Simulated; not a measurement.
# CH5AlCl2S: single-point calculation

- system: CH5AlCl2S, multiplicity 3, SMILES [CH3][Al-]([SH2+])([Cl])[Cl]
- method: UKS wB97M-V/6-311G**

The geometry comes from this level: PBE0-D4/def2-TZVP.

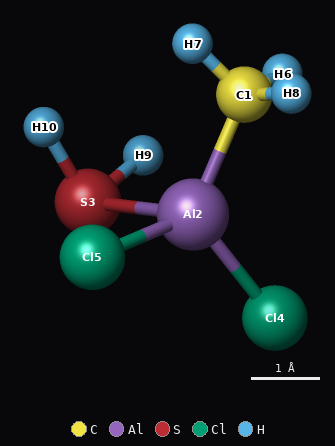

The input geometry (ball-and-stick view, seen at a tilt; atoms are numbered from 1 in the order of the input). Sticks mark near contacts. Bond lengths as drawn: Al–C 1.94 Å, Al–Cl 2.12 Å, Al–S 2.51 Å, C–H 1.09 Å and H–S 1.35 Å.

**Input**
```yaml
crystal:
  periodic: [false, false, false]
  atoms:
    - {symbol: C, position_ang: [-1.271563, 0.168987, 0.679157]}
    - {symbol: Al, position_ang: [-0.154446, 0.323167, -0.901000]}
    - {symbol: S, position_ang: [2.080026, -0.591361, -0.200029]}
    - {symbol: Cl, position_ang: [-0.458908, -1.043470, -2.494801]}
    - {symbol: Cl, position_ang: [0.576012, 2.239216, -1.447437]}
    - {symbol: H, position_ang: [-1.384839, -0.870715, 0.999059]}
    - {symbol: H, position_ang: [-0.876892, 0.748335, 1.518582]}
    - {symbol: H, position_ang: [-2.274952, 0.551403, 0.467883]}
    - {symbol: H, position_ang: [1.639075, -1.688206, 0.441888]}
    - {symbol: H, position_ang: [2.209587, 0.111444, 0.939599]}
basis:
  gaussian: {orbitals: "6-311G**"}
magnetization: {spin_polarized: true, initial_magnetization: 2}
hamiltonian: {xc: {name: wB97M-V}, pseudopotentials: {relativity: none}}
scf: {lower_state_search: full}
```

Hardware: 4 threads of Arm Neoverse V2, 23 GiB of memory available, shared host.

Launched with:
```bash
dft run in.yaml --threads 4 --pin off --events-out ev --progress --plain --max-ram 10444MiB
```

**Output**
```
Error: [file] can't be read: No such file or directory (os error 2)
```

**Outcome**

```csv
quantity,value
outcome,refused by the program
```

**What went wrong**

A setting was made wrong on purpose: basis. The program refused the input: “[file] can't be read: No such file or directory (os error 2)”

Run time: the run behind this (10 atoms in its input) lasted 0.05 s of wall time on 4 threads of Intel Xeon 6975P-C. The machine was shared with other jobs. The program was a development build.
